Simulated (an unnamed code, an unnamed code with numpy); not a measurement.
## ZnSe: Seebeck coefficient, 300 K against p-type doping, fitted and tested on a withheld row

System: ZnSe, 1 Se and 1 Zn in the cell, space group F-43m. Cell as run: a = 4.007, b = 4.007, c = 4.007 Å, angles 60.0, 60.0, 60.0°, 2 atoms. From the study “Carriers in ZnSe”.

Method: DFT r2SCAN, scalar-relativistic, plane waves, PAW; PAW set soft_1 (unnamed code). Settings shared by all rows: cutoff 500 eV. The valence top is 3-fold degenerate, so holes have several branches whose masses depend on direction. Spin–orbit coupling, left out here, would split a branch off, which lowers the hole density of states and the p-type Seebeck coefficient. Semilocal functionals usually give gaps that are too small, and light masses that are too light along with them. Spin–orbit coupling is left out, which can shift and split bands of the heavier elements.

Boltzmann transport in rigid bands with a constant relaxation time, without phonon drag. Mean of the diagonal.

The table, with one value held back:

```
p-type doping (cm⁻³)  Seebeck coefficient, 300 K (μV/K)
            1.000e17                              788.6
            1.000e18                              590.3
            3.000e18                              495.8
            1.000e19                                  ?
            3.000e19                              300.1
            1.000e20                              201.7
            3.000e20                              118.6
            1.000e21                               56.6
```

Q: Choose a law, fit it, and give the withheld Seebeck coefficient, 300 K (p-type doping = 1.000e19 cm⁻³).

**Law.** For a non-degenerate semiconductor the Seebeck coefficient moves by (k/e) ln 10 = 198 μV/K for each decade of carriers, a straight line in log10 n. Only rows with |S| over 200 μV/K (a picked bound, near the onset of degeneracy) and past any maximum of |S| are used. In symbols, S = c0 + c1 log10 n, with Seebeck coefficient, 300 K in μV/K.

**Fit.** Least squares on 5 rows: the means are 18.5908 for log10 n and 475.3 for the value; the sums about the means are Sxx = 5.66383 and Sxy = -1109.49. So c1 = Sxy/Sxx = -195.891 and c0 = 475.3 − c1 × 18.5908 = 4117.06.

```
p-type doping (cm⁻³)  log10 n  computed     fit  computed − fit
            1.000e17       17     788.6  786.91            1.69
            1.000e18       18     590.3  591.02           -0.72
            3.000e18   18.477     495.8  497.58           -1.78
            3.000e19   19.477     300.1  301.69           -1.59
            1.000e20       20     201.7  199.24            2.46
```

The slope is -196 μV/K a decade, 99 % of the non-degenerate 198.

**Prediction.** At p-type doping = 1.000e19 cm⁻³, log10 n = 19, so the law predicts 395.13 μV/K. The computed value is 392.8 μV/K, 2.33 below the prediction (0.6 % of it). The row lies between fitted rows, so this is an interpolation. The miss is 1.3 times the rms residual of the fit, 1.74.

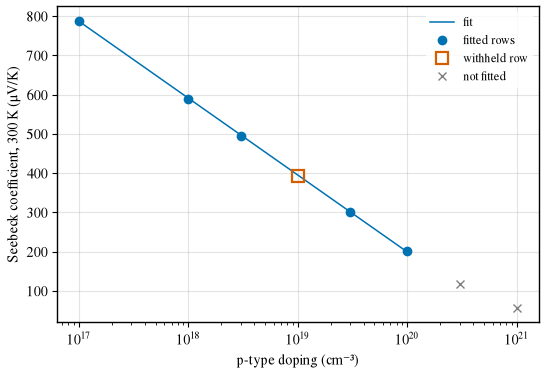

The rows, the fitted law and the withheld row.

Measured cost of this study's runs, whether or not they are used above (unnamed code, r2SCAN, ZnSe, 2 atoms, cutoff 500 eV), all on 4 threads of Intel Xeon at 2.50GHz (Skylake/Cascade Lake), shared host:

| run | k-mesh | dense mesh | runs | wall time |
| --- | --- | --- | --- | --- |
| SCF | 6×6×6 | – | 1 | 2.6 s |
| cell relaxation | 8×8×8 | – | 2 | 11 to 12 s each |
| SCF, dense-mesh levels and bands, from a saved state | 8×8×8 | 18×18×18 | 1 | 14 s |
| SCF and states at listed k-points, from a saved state | 8×8×8 | – | 1 | 7.2 s |

Each time is that of one step. Some steps read the files of earlier runs, which need not all be listed here.

[Launcher and loader lines and one remark on files are left out of these logs.]

[Logs are printed without paths, hosts, clocks, repeated set-up lines and the standing remarks that a program may print on its own settings, such as how far it seeks lower states.]

[Hosts, paths, dates, database ids (printed as entryN), source tags and the programs' standing remarks are cut or masked in the printed files.]
